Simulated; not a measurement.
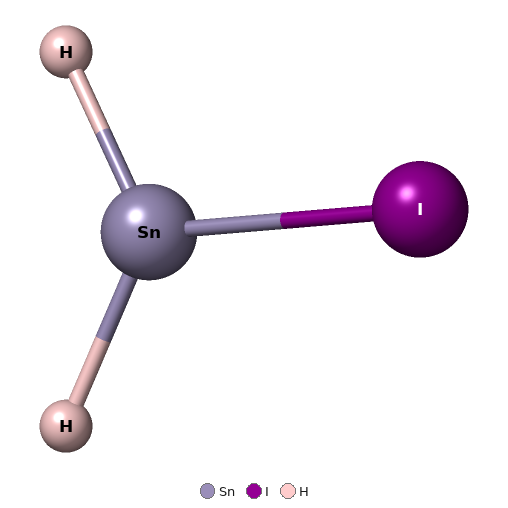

Simulated data, not a measurement (program: the program).

A ball-and-stick model of a molecule. Every bond is drawn as one stick, whatever its order.

Charge +1, singlet.

Question: Which formula does it have?

Answer: H₂ISn⁺, 4 atoms: 2 hydrogen, 1 iodine and 1 tin.

Question: Count the bonded pairs by element.

Answer: 2 Sn–H, 1 I–Sn.

Question: What is its SMILES?

Answer: [SnH2+][I]

Run time: the PBE0-D4/def2-TZVP relaxation behind this (4 atoms in its input) needed 11 s on 2 threads of AMD EPYC 7B13. The host was shared with other jobs. The program was a development build.
